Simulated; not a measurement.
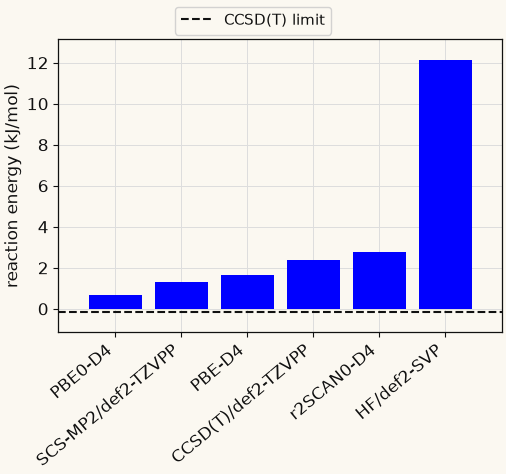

Electronic reaction energy of C₂H₄AlCl ([Cl][Al]1[CH2][CH2]1) + HI (I) → C₂H₄AlI ([I][Al]1[CH2][CH2]1) + HCl (Cl) (SMILES in brackets) at several levels (functionals in def2-TZVPP unless a basis is named), isolated molecules at PBE0-D4 triple-zeta geometries, minima by their frequencies, no zero-point or thermal terms. The line is frozen-core CCSD(T) at the basis limit (MP2 extrapolated from triple and quadruple zeta, plus CCSD(T) less MP2 in a smaller set). The distance of SCS-MP2/def2-TZVPP, CCSD(T)/def2-TZVPP and HF/def2-SVP to the limit includes basis error. Core potentials past Kr.

> Which level comes closest to the line (CCSD(T) limit), and which misses most?

Closest PBE0-D4 (0.7 kJ/mol), against −0.2 kJ/mol; farthest HF/def2-SVP (12.2 kJ/mol).

> What range do the values span, the line included?

From −0.2 kJ/mol (CCSD(T) limit) to 12.2 kJ/mol (HF/def2-SVP).

Caveats: outer-core shells are correlated without core-valence functions, which makes the correlated values less sure; spin-orbit coupling is left out, and with I it can shift these values.
